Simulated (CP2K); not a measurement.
# C4H5N (3-butenenitrile): MP2/def2-SVP

What is the energy change on altering one bond length of C4H5N (3-butenenitrile) at MP2/def2-SVP? 

The calculation is run with CP2K 2026.2.

### Step 1. The molecule

C4H5N has 10 atoms, charge 0, and is taken as a singlet. As SMILES, `C=CCC#N`. The shape is that of a PBE0-D4/def2-TZVP optimisation. This is one conformer, not always the lowest.

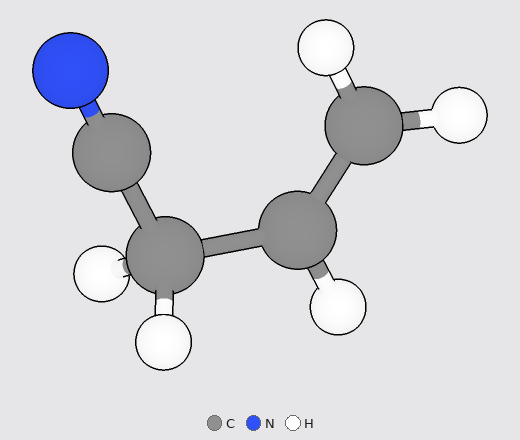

Viewed from a chosen angle; carbon grey, nitrogen blue, hydrogen white.

### Step 2. A single-point energy at MP2/def2-SVP

The input, molecule.inp:

```
&GLOBAL
  PROJECT_NAME molecule
  RUN_TYPE ENERGY
  PRINT_LEVEL MEDIUM
&END GLOBAL

&FORCE_EVAL
  METHOD QUICKSTEP
  &DFT
    BASIS_SET_FILE_NAME ./def2_svp.basis
    POTENTIAL_FILE_NAME POTENTIAL
    &QS
      METHOD GAPW
      EPS_DEFAULT 1.0E-10
    &END QS
    &MGRID
      CUTOFF 280
      REL_CUTOFF 50
      NGRIDS 4
    &END MGRID
    &POISSON
      PERIODIC NONE
      POISSON_SOLVER MULTIPOLE
    &END POISSON
    &SCF
      SCF_GUESS ATOMIC
      EPS_SCF 1.0E-07
      MAX_SCF 100
      ADDED_MOS 10
      &DIAGONALIZATION
        ALGORITHM STANDARD
      &END DIAGONALIZATION
      &MIXING
        METHOD DIRECT_P_MIXING
        ALPHA 0.4
      &END MIXING
    &END SCF
    &XC
      &XC_FUNCTIONAL NONE
      &END XC_FUNCTIONAL
      &HF
        FRACTION 1
        &SCREENING
          EPS_SCHWARZ 1.0E-10
        &END SCREENING
        &MEMORY
          MAX_MEMORY 1050
        &END MEMORY
      &END HF
      &WF_CORRELATION
        &MP2
          METHOD DIRECT_CANONICAL
        &END MP2
        MEMORY 900
      &END WF_CORRELATION
    &END XC
    &PRINT
      &MOMENTS
        PERIODIC F
        REFERENCE COM
        MAX_MOMENT 1
      &END MOMENTS
      &MO ON
        ENERGIES T
        OCCUPATION_NUMBERS T
        NDIGITS 6
        &EACH
          QS_SCF 0
        &END EACH
        ADD_LAST NUMERIC
      &END MO
      &LOWDIN ON
      &END LOWDIN
      &HIRSHFELD OFF
      &END HIRSHFELD
    &END PRINT
  &END DFT
  &SUBSYS
    &CELL
      ABC 10.6 10.8 10.1
      PERIODIC NONE
    &END CELL
    &COORD
      C     -1.129800    -0.688300    -0.726400
      C     -0.331500    -0.736700     0.326700
      C      0.719500     0.278700     0.674500
      C      0.811600     1.377200    -0.272100
      N      0.873900     2.238900    -1.029700
      H     -1.078900     0.123300    -1.444900
      H     -1.863000    -1.465500    -0.902800
      H     -0.403000    -1.561200     1.030500
      H      0.524400     0.697000     1.668600
      H      1.702000    -0.202800     0.738800
    &END COORD
    &TOPOLOGY
      &CENTER_COORDINATES
      &END CENTER_COORDINATES
    &END TOPOLOGY
    &KIND C
      BASIS_SET def2-SVP
      POTENTIAL ALL
      LEBEDEV_GRID 194
      RADIAL_GRID 100
    &END KIND
    &KIND N
      BASIS_SET def2-SVP
      POTENTIAL ALL
      LEBEDEV_GRID 194
      RADIAL_GRID 100
    &END KIND
    &KIND H
      BASIS_SET def2-SVP
      POTENTIAL ALL
      LEBEDEV_GRID 194
      RADIAL_GRID 100
    &END KIND
  &END SUBSYS
&END FORCE_EVAL
```

Launch:

```
$ OMP_NUM_THREADS=1 cp2k.psmp molecule.inp > molecule.out
```

Log:

```text
CP2K| version string:                                       CP2K version 2026.2
[...]
 GLOBAL| Method name                                                        CP2K
[...]
 GLOBAL| Run type                                                         ENERGY
[...]
 DFT| Spin restricted Kohn-Sham (RKS) calculation                            RKS
 DFT| Multiplicity                                                             1
[...]
 DFT| Charge                                                                   0
[...]
 QS| Method:                                                                GAPW
[...]
 QS| Density cutoff [a.u.]:                                                140.0
[...]
 QS| Relative density cutoff [a.u.]:                                        25.0
[...]
                             - Atoms:                                         10
[...]
                             - Spherical basis functions:                     95
[...]
 Number of electrons:                                                         36
[...]
     1 P_Mix/Diag. 0.40E+00    2.4     0.53737091      -210.3673216705 -2.10E+02
[...]
    20 DIIS/Diag.  0.13E-06    0.5     0.00000007      -208.6436646147 -1.99E-13
  *** SCF run converged in    20 steps ***
[...]
  Overlap energy of the core charge distribution:               0.00004272524045
  Self energy of the core charge distribution:               -171.30293301373641
  Core Hamiltonian energy:                                    -34.53871686176314
  Hartree energy:                                              67.55798533675187
  Exchange-correlation energy:                                  0.00000000000000
  Hartree-Fock Exchange energy:                               -29.01440298331459
[...]
                     Mulliken Population Analysis
 #  Atom  Element  Kind  Atomic population                           Net charge
       1     C        1          6.035528                             -0.035528
       2     C        1          6.199846                             -0.199846
       3     C        1          5.822158                              0.177842
       4     C        1          6.190434                             -0.190434
       5     N        2          7.135379                             -0.135379
       6     H        3          0.926111                              0.073889
       7     H        3          0.934168                              0.065832
       8     H        3          0.939384                              0.060616
       9     H        3          0.908271                              0.091729
      10     H        3          0.908722                              0.091278
 # Total charge                             36.000000                 -0.000000
[...]
  Dipole moment [Debye]
    X= -0.3436246E+00 Y= -0.3036110E+01 Z=  0.2494937E+01  Total=      3.9447117
[...]
 ENERGY| Total FORCE_EVAL ( QS ) energy [hartree]           -209.338785478357579
[...]
```

Wall time 15 s (1 thread of Arm Neoverse V2, shared host); peak memory 0.62 GiB.

### Step 3. The distorted shape at the same level

The input, molecule.inp:

```
&GLOBAL
 PROJECT molecule
 RUN_TYPE ENERGY
 PRINT_LEVEL MEDIUM
&END
&FORCE_EVAL
 METHOD QS
 &DFT
  BASIS_SET_FILE_NAME ./def2_svp.basis
  POTENTIAL_FILE_NAME POTENTIAL
  CHARGE 0
  MULTIPLICITY 1
  &QS
   METHOD GAPW
   EPS_DEFAULT 1.0E-10
  &END
  &MGRID
   CUTOFF 280
   REL_CUTOFF 50
   NGRIDS 4
  &END
  &POISSON
   PERIODIC NONE
   POISSON_SOLVER MULTIPOLE
  &END
  &SCF
   SCF_GUESS ATOMIC
   EPS_SCF 1.0E-07
   MAX_SCF 80
   ADDED_MOS 3
   &DIAGONALIZATION
    ALGORITHM STANDARD
   &END
   &MIXING
    METHOD DIRECT_P_MIXING
    ALPHA 0.4
   &END
  &END
  &XC
   &XC_FUNCTIONAL NONE
   &END
   &HF
    FRACTION 1
    &SCREENING
     EPS_SCHWARZ 1.0E-10
     SCREEN_ON_INITIAL_P F
    &END
    &INTERACTION_POTENTIAL
     POTENTIAL_TYPE COULOMB
    &END
    &MEMORY
     MAX_MEMORY 1050
    &END
   &END
   &WF_CORRELATION
    &MP2
     METHOD DIRECT_CANONICAL
    &END
    MEMORY 900
   &END
  &END
  &PRINT
   &MOMENTS
    PERIODIC F
    REFERENCE COM
    MAX_MOMENT 1
   &END
   &MO ON
    ENERGIES T
    OCCUPATION_NUMBERS T
    NDIGITS 6
    &EACH
     QS_SCF 0
    &END
    ADD_LAST NUMERIC
   &END
   &LOWDIN ON
   &END
   &HIRSHFELD OFF
   &END
  &END
 &END
 &SUBSYS
  &CELL
   ABC [angstrom] 10.6 10.8 10.3
   PERIODIC NONE
  &END
  &COORD
   SCALED T
   C    0.40100943   0.40489352   0.42908068
   C    0.47632075   0.40041204   0.53132340
   C    0.57547170   0.49443056   0.56509039
   C    0.58416038   0.59614352   0.47318748
   N    0.59003774   0.67593056   0.39963408
   H    0.40725198   0.50258741   0.33839505
   H    0.33183962   0.33293056   0.41195447
   H    0.46957547   0.32406944   0.59965350
   H    0.55706604   0.53316204   0.66160495
   H    0.66816038   0.44984722   0.57133311
  &END
  &KIND C
   BASIS_SET def2-SVP
   POTENTIAL ALL
   LEBEDEV_GRID 194
   RADIAL_GRID 100
  &END
  &KIND N
   BASIS_SET def2-SVP
   POTENTIAL ALL
   LEBEDEV_GRID 194
   RADIAL_GRID 100
  &END
  &KIND H
   BASIS_SET def2-SVP
   POTENTIAL ALL
   LEBEDEV_GRID 194
   RADIAL_GRID 100
  &END
 &END
&END
```

Launch:

```
$ OMP_NUM_THREADS=1 cp2k.psmp -i molecule.inp > molecule.out 2>&1
```

Log (excerpt; [...] marks lines left out):

```text
CP2K| version string:                                       CP2K version 2026.2
[...]
 GLOBAL| Method name                                                        CP2K
[...]
 GLOBAL| Run type                                                         ENERGY
[...]
 DFT| Spin restricted Kohn-Sham (RKS) calculation                            RKS
 DFT| Multiplicity                                                             1
[...]
 DFT| Charge                                                                   0
[...]
 QS| Method:                                                                GAPW
[...]
 QS| Density cutoff [a.u.]:                                                140.0
[...]
 QS| Relative density cutoff [a.u.]:                                        25.0
[...]
                             - Atoms:                                         10
[...]
                             - Spherical basis functions:                     95
[...]
 Number of electrons:                                                         36
[...]
     1 P_Mix/Diag. 0.40E+00    2.5     0.53596645      -210.1700466955 -2.10E+02
[...]
    21 DIIS/Diag.  0.97E-07    0.4     0.00000002      -208.5993062651  1.99E-13
  *** SCF run converged in    21 steps ***
[...]
  Overlap energy of the core charge distribution:               0.00004173039902
  Self energy of the core charge distribution:               -171.30293301373641
  Core Hamiltonian energy:                                    -34.78673312796363
  Hartree energy:                                              67.76777579384246
  Exchange-correlation energy:                                  0.00000000000000
  Hartree-Fock Exchange energy:                               -28.90952112992603
[...]
                     Mulliken Population Analysis
 #  Atom  Element  Kind  Atomic population                           Net charge
       1     C        1          6.137818                             -0.137818
       2     C        1          6.164447                             -0.164447
       3     C        1          5.836879                              0.163121
       4     C        1          6.177544                             -0.177544
[...]
  Dipole moment [Debye]
    X= -0.3206245E+00 Y= -0.3094731E+01 Z=  0.2578545E+01  Total=      4.0409219
[...]
 ENERGY| Total FORCE_EVAL ( QS ) energy [hartree]           -209.299266125648387
[...]
```

Run time: 16 s. Hardware: 1 thread of Arm Neoverse V2, shared host; peak memory 0.62 GiB.

### Step 4. Results

Level: MP2/def2-SVP.

| quantity | value |
| --- | --- |
| first shape: total energy | -209.33879 Eh |
| first shape: dipole moment (of the density that the program reports) | 3.94 D |
| first shape: HOMO energy (Hartree–Fock orbitals) | -10.58 eV |
| first shape: LUMO energy (Hartree–Fock orbitals) | 4.15 eV |
| first shape: HOMO–LUMO gap (Hartree–Fock orbitals) | 14.73 eV |
| first shape: correlation energy | -695.1 mEh |
| distorted shape: total energy | -209.29927 Eh |
| distorted shape: dipole moment (of the density that the program reports) | 4.04 D |
| distorted shape: HOMO energy (Hartree–Fock orbitals) | -10.65 eV |
| distorted shape: LUMO energy (Hartree–Fock orbitals) | 4.15 eV |
| distorted shape: HOMO–LUMO gap (Hartree–Fock orbitals) | 14.81 eV |
| distorted shape: correlation energy | -700.0 mEh |
| energy change with the C1–H6 bond stretched from 1.085 to 1.411 Å | 1.075 eV |

In words: With the C1–H6 bond stretched from 1.085 to 1.411 Å the energy rises by 1.08 eV (25 kcal/mol). The first shape isn't relaxed at this level, so the change isn't measured from a minimum.
